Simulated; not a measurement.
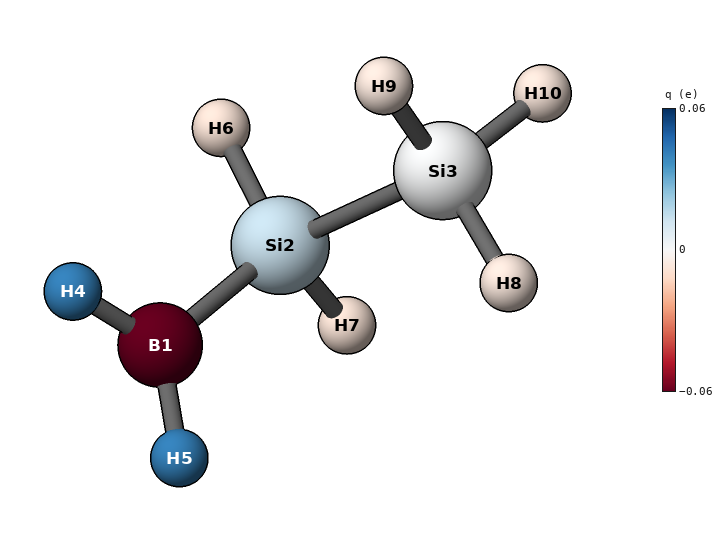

Atoms are coloured by their Mulliken charges. Computed geometry: PBE0-D4/def2-TZVP optimisation. No frequency run is at hand to confirm it as a minimum. Properties computed with RKS PBE0-D4/def2-TZVP.

Give the Mulliken charges atom by atom.

| atom | value (e) |
| --- | --- |
| B1 | −0.06 |
| Si2 | 0.01 |
| Si3 | 0.00 |
| H4 | 0.04 |
| H5 | 0.04 |
| H6 | −0.01 |
| H7 | −0.01 |
| H8 | −0.01 |
| H9 | −0.01 |
| H10 | −0.01 |

Mulliken values depend strongly on the basis set and can even reverse the polarity of a bond.

Run time: the PBE0-D4/def2-TZVP relaxation behind this (10 atoms in its input) took 67 s of wall time on 2 threads of Arm Neoverse V1. The host was shared, and the program was a development build.
